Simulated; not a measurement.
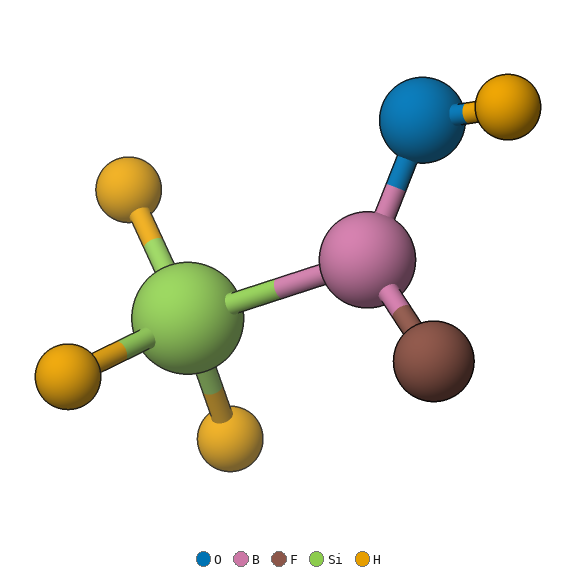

The computed structure is the end point of a PBE0-D4/def2-TZVP optimisation. No frequency run is at hand to confirm it as a minimum. Method: RKS B3LYP-D4/def2-TZVPP.

Computed properties:

The species is BFH₄OSi.
- dispersion correction: −19.3 kJ/mol

The B3LYP-D4/def2-TZVPP run behind this (8 atoms in its input) took 2.7 s of wall time on 2 threads of Arm Neoverse V2. The host was shared, so the time is rough. The program was a development build.
